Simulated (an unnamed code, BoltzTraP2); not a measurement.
**KCaI3 (invented, perovskite type): band edges, effective masses and transport**

How do electrons and holes move in KCaI3 (invented, perovskite type)? Find the band edges, their curvature and the transport coefficients against doping.

Method: DFT PBEsol, scalar-relativistic, plane waves, PAW, in the unnamed code.

### 1. The structure

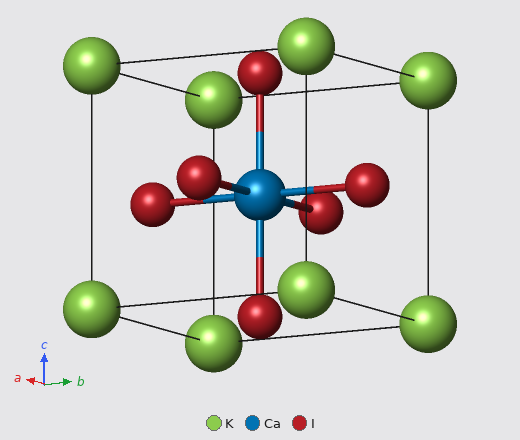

The cell as given, from a free direction (potassium green, calcium blue, iodine red). Some periodic images of atoms are drawn too.

Coordinates:

```cif
data_structure
_symmetry_space_group_name_H-M 'P 1'
_symmetry_Int_Tables_number 1
_cell_length_a 6.4000
_cell_length_b 6.4000
_cell_length_c 6.4000
_cell_angle_alpha 90.000
_cell_angle_beta 90.000
_cell_angle_gamma 90.000
_cell_volume 262.14
loop_
_atom_site_label
_atom_site_type_symbol
_atom_site_fract_x
_atom_site_fract_y
_atom_site_fract_z
_atom_site_occupancy
K1 K 0.00000 0.00000 0.00000 1
Ca2 Ca 0.50000 0.50000 0.50000 1
I3 I 0.50000 0.50000 0.00000 1
I4 I 0.50000 0.00000 0.50000 1
I5 I 0.00000 0.50000 0.50000 1
```

### 2. A first look on a coarse mesh

A cheap first run: it tells metal from semiconductor and sets the mesh and the occupations of what follows.

Input file input.yaml:

```yaml
crystal:
  lattice:
    - [6.4, 0.0, 0.0]
    - [0.0, 6.4, 0.0]
    - [0.0, 0.0, 6.4]
  atoms:
    - { symbol: K, position: [0.0, 0.0, 0.0] }
    - { symbol: Ca, position: [0.5, 0.5, 0.5] }
    - { symbol: I, position: [0.5, 0.5, 0.0] }
    - { symbol: I, position: [0.5, 0.0, 0.5] }
    - { symbol: I, position: [0.0, 0.5, 0.5] }
kpoints:
  mp_grid: { grid: [4, 4, 4] }
hamiltonian:
  xc: pbesol
scf:
  occupations: { method: gaussian, width: 0.1 }
output:
  forces: true
  stress: true
  eigenvalues: true
```

Command:

```bash
$ dft run input.yaml --threads 4 --pin off --max-ram 9216MiB --backend cpu --events-out ev --progress --plain --runs-dir out
```

Numbers of over 12 decimals in the logs are rounded to 6 here.

What it wrote:

```text
Engine: dft, x86_64-unknown-linux-gnu
Pseudopotentials: kind: paw
Pseudopotential: K, paw, valence charge 9, recommended cutoff 420 eV (normal), K.paw
Pseudopotential: Ca, paw, valence charge 10, recommended cutoff 420 eV (normal), Ca.paw
Pseudopotential: I, paw, valence charge 17, recommended cutoff 420 eV (normal), I.paw
Functional definition: PBEsol
  exchange = pbesol_x
  correlation = pbesol_c
Crystal: 5 atoms, lattice volume = 262.144 Å³
Basis set: ecut = 420 eV, 5137 PW (Γ), exchange–correlation on 90×90×90 points (8 copies of the dense FFT grid, shifted against one another)
Bands: 42, of which v1, the nominal top of the filled ones, is band 35 counted from 1 (34 counted from 0)
Symmetry: 48 space group operations
Space group: Pm-3m (ITA 221), of the structure as read, at distance tolerance 6.4e-5 Å
k-points: 10 of 64
Non-local potential: K, projectors of the file, l = 0: 3, l = 1: 2, l = 2: 2
Non-local potential: Ca, projectors of the file, l = 0: 3, l = 1: 2, l = 2: 2
Non-local potential: I, projectors of the file, l = 0: 2, l = 1: 2, l = 2: 2, l = 3: 2
PAW form: soft (Blöchl's): semilocal exchange-correlation on the pseudo side does not see the compensation charge
PAW frozen core: K, regenerated for the run's functional, and the local potential with it (the file was generated under x = pbe(κ = 0.804, μ = 0.219515), c = pbe(β = 0.066725))
PAW frozen core: Ca, regenerated for the run's functional, and the local potential with it (the file was generated under x = pbe(κ = 0.804, μ = 0.219515), c = pbe(β = 0.066725))
PAW frozen core: I, regenerated for the run's functional, and the local potential with it (the file was generated under x = pbe(κ = 0.804, μ = 0.219515), c = pbe(β = 0.066725))
PAW one-centre angular grid: K, 110 points (default); XC on 64 Gauss nodes
PAW one-centre angular grid: Ca, 110 points (default); XC on 64 Gauss nodes
PAW one-centre angular grid: I, 590 points (default); XC on 64 Gauss nodes
Initial density: superposition of atomic densities (neutral atoms: chi_scale 0, normalization atom), corrected by the library's trained network
Initial wavefunctions: pseudopotential atomic-orbital guess
Functional: x = pbesol(κ = 0.804, μ = 0.123457), c = pbesol(β = 0.046)
SCF iter   1: F=—  HF=-25613.748765 eV  |F-HF|=—  |Δ(HF+E_count)|=         —  Δρ=1.68e-3  dr2=8.71e-3  ethr=1.77e-3  ⟨swp⟩=12.4  Hψ=2295  notcnv=0
preconditioner: auto → Resta (q_TF=auto, 2.189 Å⁻¹)  ε∞=2.5  [insulator: Δε(μ)=3.095 eV  Ē_g=10.143 eV  σ=0.100 eV  W_gap=1.00  n_scr=32 (ndim 8)  ℏωp=12.6 eV  f_vac=0.255  D(μ)=0.00/eV (n_scr^D=0)  ε∞_Penn≈2.5]
SCF iter   2: F=—  HF=-25613.748553 eV  |F-HF|=—  |Δ(HF+E_count)|=   2.12e-4  Δρ=1.07e-3  dr2=4.29e-3  ethr=1.24e-5  ⟨swp⟩=2.1  Hψ=881  notcnv=0  defer=5
SCF iter   3: F=—  HF=-25613.748202 eV  |F-HF|=—  |Δ(HF+E_count)|=   3.51e-4  Δρ=3.85e-4  dr2=4.07e-4  ethr=6.13e-6  ⟨swp⟩=3.0  Hψ=768  notcnv=0  defer=3
automatic band count: iteration 3 solves 41 bands in place of 42: the levels show a gap, and the empty bands left out lie too high to hold charge; the band table lists the bands solved (type scf.n_extra_bands for more)
SCF iter   4: F=—  HF=-25613.748498 eV  |F-HF|=—  |Δ(HF+E_count)|=   2.96e-4  Δρ=1.08e-4  dr2=6.21e-5  ethr=5.81e-7  ⟨swp⟩=2.7  Hψ=717  notcnv=0  defer=3
SCF iter   5: F=—  HF=-25613.748552 eV  |F-HF|=—  |Δ(HF+E_count)|=   5.42e-5  Δρ=4.20e-5  dr2=1.18e-5  ethr=8.87e-8  ⟨swp⟩=2.0  Hψ=552  notcnv=0  defer=3
SCF iter   6: F=—  HF=-25613.748552 eV  |F-HF|=—  |Δ(HF+E_count)|=   1.20e-7  Δρ=1.11e-5  dr2=1.25e-6  ethr=1.69e-8  ⟨swp⟩=2.8  Hψ=760  notcnv=0  defer=3
SCF iter   7: F=-25613.748552 eV  HF=-25613.748552 eV  |F-HF|=7.24e-8  |Δ(HF+E_count)|=   3.38e-7  Δρ=3.93e-6  dr2=8.97e-8  ethr=1.43e-10  ⟨swp⟩=9.4  Hψ=2135  notcnv=0
SCF 1 converged in 7 iterations: F = -25613.748552 eV  dr2 = 8.97e-8
  greatest PAW one-centre occupation: 0.999 electrons in one spin orbital (limit 2), on the I atom at site 3 (counted from 0), in its partial waves of l = 2
SCF converged after 7 iterations
Free energy (F): -25613.748552 eV
Harris-Foulkes:  -25613.748552 eV  (|F-HF|=7.24e-8)
Internal energy: -25613.748552 eV  (E = F + TS)
E sigma→0 (E₀):  -25613.748552 eV
Fermi energy:    3.376819 eV
--- Per-component energies (eV) ---
  E_band       = -1599.581327
  E_kinetic    = 1093.694998
  E_local      = -8974.224583  (includes V_loc(G=0)·N_el)
  E_nonlocal   = -187.383103
  E_hartree    = 4266.308830
  E_xc         = -647.888252
  E_vxc        = -715.335724  (∫ρ·V_xc dr)
  E_paw        = -15810.250391  (= ΣΔE_a)
  E_vpaw       = -1348.939757  (= ΣTr[D̂ρ^β])
  E_aug_tail   = 0.000062  (compensation charges beyond the density's cutoff)
  E_ewald      = -5355.469219
  E_core_change = 1.463106  (= ΣΔE_core)
  E_smearing   = -0.000000  (= −TS)
  E_closure    = 0.000000  (closes the sum)
  Σ components = -25613.748552   (vs F -25613.748552, Δ=0.00e0)
--- Forces (eV/Å), atoms counted from 1 ---
  atom   1  K     -0.00000000     0.00000000    -0.00000000
  atom   2  Ca     0.00000000    -0.00000000    -0.00000000
  atom   3  I     -0.00000000     0.00000000     0.00000000
  atom   4  I      0.00000000    -0.00000000     0.00000000
  atom   5  I      0.00000000     0.00000000     0.00000000
  max |Σ_I F_I| component: 1.39e-28 eV/Å
--- Stress (GPa, compression-positive) ---
       -1.940136       0.000000      -0.000000
        0.000000      -1.940136      -0.000000
        0.000000      -0.000000      -1.940136
  P = ⅓ Tr σ = -1.9401 GPa (-19.401 kbar)
--- Band table (eV; the first three rows and the last of 10) ---
  k-point 0: bands = [... 31 lower, 1.3174, 1.5166, 1.5166, 1.5166, 4.9250, 5.5506, 5.5506, 5.5506, ... 2 higher]
  k-point 1: bands = [... 31 lower, 1.1890, 1.2585, 1.4571, 1.4571, 5.4480, 5.5866, 5.9243, 5.9243, ... 2 higher]
  k-point 2: bands = [... 31 lower, 1.0046, 1.2024, 1.4373, 1.4373, 5.6247, 5.9437, 6.3594, 6.3594, ... 2 higher]
  k-point 9: bands = [... 31 lower, 0.6190, 1.8237, 1.8237, 1.8237, 5.7547, 6.7979, 6.7979, 6.7979, ... 2 higher]
```

Elapsed: 0.74 s, on 4 threads of AMD EPYC 9R45, shared host; peak memory 0.68 GiB; 2.5 s of CPU time.

Numbers from this step:

```yaml
free_energy: -25613.7486 eV
pressure: -1.940 GPa
energy_per_atom: -5122.7497 eV
volume_per_atom: 52.43 Å³
vbm_k: -0.5, -0.5, -0.5
cbm_k: 0, 0, 0
gap_on_the_ground_state_mesh: 3.101 eV
direct_gap_on_the_ground_state_mesh: 3.408 eV
```

The cell starts stretched (-1.9 GPa), and the mesh shows a gap of 3.10 eV.

### 3. Relaxation

Gaps and masses hang on the geometry, which is therefore relaxed at this level first.

Edit input.yaml of step 2 so:

```diff
@@ -16,3 +16,3 @@
 scf:
-  occupations: { method: gaussian, width: 0.1 }
+  occupations: { method: gaussian, width: 0.02 }
 output:
@@ -21 +21,6 @@
   eigenvalues: true
+relax:
+  adjacent_minimum: "off"
+  f_tol: 0.005
+  max_steps: 80
+  cell: { stress_tol: 0.05 }
```

What it wrote:

```text
[...]
Crystal: 5 atoms, lattice volume = 262.144 Å³
Basis set: ecut = 420 eV, 5137 PW (Γ), exchange–correlation on 90×90×90 points (8 copies of the dense FFT grid, shifted against one another)
Bands: 42, of which v1, the nominal top of the filled ones, is band 35 counted from 1 (34 counted from 0)
Symmetry: 48 space group operations
[...]
k-points: 10 of 64
[...]
SCF iter   1: F=—  HF=-25613.748704 eV  |F-HF|=—  |Δ(HF+E_count)|=         —  Δρ=1.68e-3  dr2=8.71e-3  ethr=1.77e-3  ⟨swp⟩=13.8  Hψ=2432  notcnv=0
[...]
SCF iter   8: F=-25613.748552 eV  HF=-25613.748552 eV  |F-HF|=6.89e-9  |Δ(HF+E_count)|=   3.45e-8  Δρ=1.22e-6  dr2=7.65e-9  ethr=1.43e-10  ⟨swp⟩=10.8  Hψ=1793  notcnv=0
SCF 1 converged in 8 iterations: F = -25613.748552 eV  dr2 = 7.65e-9
[...]
relax step   1: F+E_penalty+E_count = -25613.74855199 eV  Δ(F+E_penalty+E_count) = +0.000e0 eV  max|allowed force component| = 4.660e-29 eV/Å  Δτ_max = 0.0000 Å  P = -1.940 GPa  Ω = 262.144 Å³  (8 SCF iters, dr2 threshold 1.00e-7 eV, accepted)
Crystal: 5 atoms, lattice volume = 247.618 Å³
Basis set: ecut = 420 eV, 4945 PW (Γ), exchange–correlation on 90×90×90 points (8 copies of the dense FFT grid, shifted against one another)
[...]
iter 1 solved again at ethr=5.27e-5 eV; its pass at ethr=3.10e-3 eV (dr2=3.69e-2 eV) is discarded
[...]
SCF iter   6: F=-25613.904775 eV  HF=-25613.904775 eV  |F-HF|=2.77e-7  |Δ(HF+E_count)|=   3.15e-6  Δρ=6.11e-6  dr2=1.37e-7  ethr=7.14e-10  ⟨swp⟩=8.9  Hψ=1811  notcnv=0
SCF 2 converged in 6 iterations: F = -25613.904775 eV  dr2 = 1.37e-7
relax step   2: F+E_penalty+E_count = -25613.90477479 eV  Δ(F+E_penalty+E_count) = -1.562e-1 eV  max|allowed force component| = 1.075e-29 eV/Å  Δτ_max = 0.0000 Å  P = -1.455 GPa  Ω = 247.618 Å³  energy of the carried Pulay correction = +8.970e-4 eV  (6 SCF iters, dr2 threshold 5.00e-7 eV, accepted)
Crystal: 5 atoms, lattice volume = 212.400 Å³
Basis set: ecut = 420 eV, 4139 PW (Γ), exchange–correlation on 90×90×90 points (8 copies of the dense FFT grid, shifted against one another)
[...]
SCF iter   7: F=-25614.012947 eV  HF=-25614.012947 eV  |F-HF|=1.09e-7  |Δ(HF+E_count)|=   2.12e-6  Δρ=3.79e-6  dr2=5.89e-8  ethr=7.14e-10  ⟨swp⟩=9.0  Hψ=1787  notcnv=0
SCF 3 converged in 7 iterations: F = -25614.012947 eV  dr2 = 5.89e-8
relax step   3: F+E_penalty+E_count = -25614.01294685 eV  Δ(F+E_penalty+E_count) = -1.082e-1 eV  max|allowed force component| = 3.879e-29 eV/Å  Δτ_max = 0.0000 Å  P = +0.826 GPa  Ω = 212.400 Å³  energy of the carried Pulay correction = +3.300e-3 eV  (7 SCF iters, dr2 threshold 5.00e-7 eV, accepted)
[...]
relax step   4: F+E_penalty+E_count = -25614.03555556 eV  Δ(F+E_penalty+E_count) = -2.261e-2 eV  max|allowed force component| = 2.764e-29 eV/Å  Δτ_max = 0.0000 Å  P = -0.069 GPa  Ω = 222.819 Å³  energy of the carried Pulay correction = +2.553e-3 eV  (6 SCF iters, dr2 threshold 5.00e-7 eV, accepted)
[...]
relax step   5: F+E_penalty+E_count = -25614.03581528 eV  Δ(F+E_penalty+E_count) = -2.597e-4 eV  max|allowed force component| = 3.166e-29 eV/Å  Δτ_max = 0.0000 Å  P = -0.000 GPa  Ω = 221.913 Å³  energy of the carried Pulay correction = +2.617e-3 eV  (5 SCF iters, dr2 threshold 1.19e-8 eV, accepted)
[...]
SCF iter   1: F=—  HF=-25614.033371 eV  |F-HF|=—  |Δ(HF+E_count)|=         —  Δρ=9.12e-5  dr2=2.66e-6  ethr=3.24e-6  ⟨swp⟩=3.3  Hψ=3306  notcnv=0
eigensolver tolerance schedule: the retry pair's looser diagonalisation over-reported the residual by 851.36 of it (diagonalisation noise at 8.10 of the residual, at the tolerance the schedule requests for it); recorded, not acted on — ethr = c·dr2/N_el stays at c = 1.0e-1
[...]
SCF iter   2: F=—  HF=-25614.033344 eV  |F-HF|=—  |Δ(HF+E_count)|=   2.73e-5  Δρ=4.52e-5  dr2=7.11e-7  ethr=3.80e-9  ⟨swp⟩=3.0  Hψ=811  notcnv=0
[...]
SCF iter   5: F=-25614.033345 eV  HF=-25614.033345 eV  |F-HF|=2.55e-11  |Δ(HF+E_count)|=  6.55e-10  Δρ=1.38e-7  dr2=3.76e-11  ethr=1.00e-12  ⟨swp⟩=6.3  Hψ=2121  notcnv=0
SCF 6 converged in 5 iterations: F = -25614.033345 eV  dr2 = 3.76e-11
relax step   6: F+E_penalty+E_count = -25614.03334467 eV  Δ(F+E_penalty+E_count) = +2.471e-3 eV  max|allowed force component| = 4.239e-29 eV/Å  Δτ_max = 0.0000 Å  P = -0.004 GPa  Ω = 221.913 Å³  stress off target by 4.04e-3 GPa  SCF on the basis re-selected at this cell (its energy is not comparable with the rows above)  (5 SCF iters)
basis re-selected at this cell: Δ(F+E_penalty+E_count) = +2.471e-3 eV, ΔP = -0.004 GPa vs the last step (what re-selecting the basis moved, of the pressure what is left beyond the Pulay correction that the steps carried, after the strain that the cell walked since its last selection, with what the two solves' SCF thresholds leave and, on support functions, any second-order correction that the steps lacked; it is no m [...]
SCF converged after 5 iterations
Free energy (F): -25614.033345 eV
[...]
Internal energy: -25614.033345 eV  (E = F + TS)
E sigma→0 (E₀):  -25614.033345 eV
Fermi energy:    4.799102 eV
[...]
--- Stress (GPa, compression-positive) ---
       -0.004037       0.000000       0.000000
        0.000000      -0.004037       0.000000
        0.000000       0.000000      -0.004037
  P = ⅓ Tr σ = -0.0040 GPa (-0.040 kbar)
--- Band table (eV; the first three rows and the last of 10) ---
  k-point 0: bands = [... 31 lower, 2.4996, 2.8582, 2.8582, 2.8582, 6.4036, 6.8188, 6.8188, 6.8188, ... 3 higher]
  k-point 1: bands = [... 31 lower, 2.3186, 2.4050, 2.7614, 2.7614, 6.8748, 6.9851, 7.3599, 7.3599, ... 3 higher]
  k-point 2: bands = [... 31 lower, 2.0565, 2.3167, 2.7223, 2.7223, 6.9359, 7.8916, 8.0158, 8.0158, ... 3 higher]
  k-point 9: bands = [... 31 lower, 1.7429, 3.1945, 3.1945, 3.1945, 7.0014, 8.4814, 8.4814, 8.4814, ... 3 higher]
--- Relaxed structure (5 steps of the walk, 5 accepted, 1 SCFs on fresh bases) ---
  F+E_penalty+E_count = -25614.03334467 eV   max|allowed force component| = 4.239e-29 eV/Å   (the final SCF, on the basis selected at the relaxed cell)
  cell:  # Å, volume = 221.9128 Å³
    - [6.054256, 0, 0]
    - [0, 6.054256, 0.0]
    - [0, 0.0, 6.054256]
  atoms:
    - { symbol: K, position: [0, 0, 0] }
    - { symbol: Ca, position: [0.5, 0.500000, 0.500000] }
    - { symbol: I, position: [0.5, 0.500000, 0] }
    - { symbol: I, position: [0.5, 0, 0.500000] }
    - { symbol: I, position: [0, 0.500000, 0.500000] }
```

Elapsed: 4 s, on 4 threads; peak memory 0.73 GiB.

Relaxation path:

| step | energy less that of the first step (eV) | largest force component (eV/Å) | pressure (GPa) | volume (Å³) |
| --- | --- | --- | --- | --- |
| 1 | 0.0000 | 0.0000 | -1.94 | 262.14 |
| 2 | -0.1562 | 0.0000 | -1.46 | 247.62 |
| 3 | -0.2644 | 0.0000 | 0.83 | 212.40 |
| 4 | -0.2870 | 0.0000 | -0.07 | 222.82 |
| 5 | -0.2873 | 0.0000 | 0.00 | 221.91 |
| 6* | -0.2848 | 0.0000 | 0.00 | 221.91 |

Relaxation steps marked * repeat the geometry before them on a plane-wave basis chosen anew for their cell, so energy and pressure can jump there.

The run keeps the 48 symmetry operations that it works with, so distortions that break them were not tested.

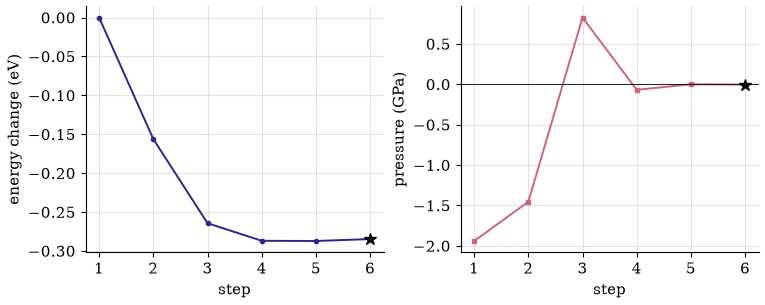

Energy and pressure along the relaxation. Stars mark steps on a basis chosen anew.

| conventional cell, symmetrised | before | after | change |
| --- | --- | --- | --- |
| a (Å) | 6.400 | 6.054 | -5.4 % |
| b (Å) | 6.400 | 6.054 | -5.4 % |
| c (Å) | 6.400 | 6.054 | -5.4 % |
| volume (Å³/atom) | 52.43 | 44.38 | -15.3 % |

The relaxed structure:

```xyz
5
Lattice="6.0543 0.0000 0.0000 0.0000 6.0543 0.0000 0.0000 0.0000 6.0543" Properties=species:S:1:pos:R:3 pbc="T T T"
K     0.0000    0.0000    0.0000
Ca    3.0271    3.0271    3.0271
I     3.0271    3.0271    0.0000
I     3.0271    0.0000    3.0271
I     0.0000    3.0271    3.0271
```

This step gave:

| Item | Value |
| --- | --- |
| free energy | -25614.0333 eV |
| pressure | -0.004037 GPa |
| energy per atom | -5122.8067 eV |
| volume per atom | 44.38 Å³ |
| gap on the ground-state mesh | 3.209 eV |
| direct gap on the ground-state mesh | 3.545 eV |

The relaxation ends with a pressure of 0.00 GPa.

### 4. Relaxing the structure

This relaxation starts from the cell in which the run before ended, with a plane-wave basis chosen for that cell.

Edit input.yaml of step 3 so:

```diff
@@ -2,5 +2,5 @@
   lattice:
-    - [6.4, 0.0, 0.0]
-    - [0.0, 6.4, 0.0]
-    - [0.0, 0.0, 6.4]
+    - [6.0542562069, 0.0, 0.0]
+    - [0.0, 6.0542562069, 0.0]
+    - [0.0, 0.0, 6.0542562069]
   atoms:
```

What it wrote:

```text
[...]
Crystal: 5 atoms, lattice volume = 221.913 Å³
Basis set: ecut = 420 eV, 4385 PW (Γ), exchange–correlation on 90×90×90 points (8 copies of the dense FFT grid, shifted against one another)
Bands: 42, of which v1, the nominal top of the filled ones, is band 35 counted from 1 (34 counted from 0)
Symmetry: 48 space group operations
[...]
k-points: 10 of 64
[...]
--- Relaxed structure (1 steps of the walk, 1 accepted, 1 SCFs on fresh bases) ---
[...]
cell:  # Å, volume = 221.9128 Å³
    - [6.0542562069, 0.0, 0.0]
    - [0.0, 6.0542562069, 0.0]
    - [0.0, 0.0, 6.0542562069]
  atoms:
    - { symbol: K, position: [0.0, 0.0, 0.0] }
    - { symbol: Ca, position: [0.5, 0.5, 0.5] }
    - { symbol: I, position: [0.5, 0.5, 0.0] }
    - { symbol: I, position: [0.5, 0.0, 0.5] }
    - { symbol: I, position: [0.0, 0.5, 0.5] }
[key lines of the parts left out:]
SCF converged after 6 iterations
Free energy (F): -25614.033345 eV
Fermi energy:    4.799106 eV
P = ⅓ Tr σ = -0.0040 GPa (-0.040 kbar)
```

Elapsed: 1.4 s, on 4 threads; peak memory 0.68 GiB.

Little changed from the start: no atom moved by 0.005 Å and no cell edge by 0.1 %.

Numbers from this step:

* pressure: -0.004034 GPa

### 5. Tight relaxation

The runs that follow take small differences, which need a base closer to rest than an ordinary relaxation gives.

Edit input.yaml of step 4 so:

```diff
@@ -16,3 +16,3 @@
 scf:
-  occupations: { method: gaussian, width: 0.02 }
+  occupations: { method: fixed }
 output:
@@ -23,4 +23,4 @@
   adjacent_minimum: "off"
-  f_tol: 0.005
-  max_steps: 80
-  cell: { stress_tol: 0.05 }
+  f_tol: 0.001
+  max_steps: 60
+  cell: { stress_tol: 0.01 }
```

What it wrote:

```text
[...]
Crystal: 5 atoms, lattice volume = 221.913 Å³
Basis set: ecut = 420 eV, 4385 PW (Γ), exchange–correlation on 90×90×90 points (8 copies of the dense FFT grid, shifted against one another)
Bands: 42, of which v1, the nominal top of the filled ones, is band 35 counted from 1 (34 counted from 0)
Symmetry: 48 space group operations
[...]
k-points: 10 of 64
[...]
--- Relaxed structure (1 steps of the walk, 1 accepted, 1 SCFs on fresh bases) ---
[...]
cell:  # Å, volume = 221.9128 Å³
    - [6.0542562069, 0.0, 0.0]
    - [0.0, 6.0542562069, 0.0]
    - [0.0, 0.0, 6.0542562069]
  atoms:
    - { symbol: K, position: [0.0, 0.0, 0.0] }
    - { symbol: Ca, position: [0.5, 0.5, 0.5] }
    - { symbol: I, position: [0.5, 0.5, 0.0] }
    - { symbol: I, position: [0.5, 0.0, 0.5] }
    - { symbol: I, position: [0.0, 0.5, 0.5] }
[key lines of the parts left out:]
SCF converged after 6 iterations
Free energy (F): -25614.033345 eV
Fermi energy:    3.194480 eV
P = ⅓ Tr σ = -0.0040 GPa (-0.040 kbar)
```

It took 1.4 s on 4 threads; peak memory 0.68 GiB; 4.8 s of CPU time.

Little changed from the start: no atom moved by 0.005 Å and no cell edge by 0.1 %.

[end of part 1 of 3]

[Launcher and loader lines and one remark on files are left out of these logs.]

[Logs are printed without paths, hosts, clocks, repeated set-up lines and the standing remarks that a program may print on its own settings, such as how far it seeks lower states.]

[Hosts, paths, dates, database ids (printed as entryN), source tags and the programs' standing remarks are cut or masked in the printed files.]
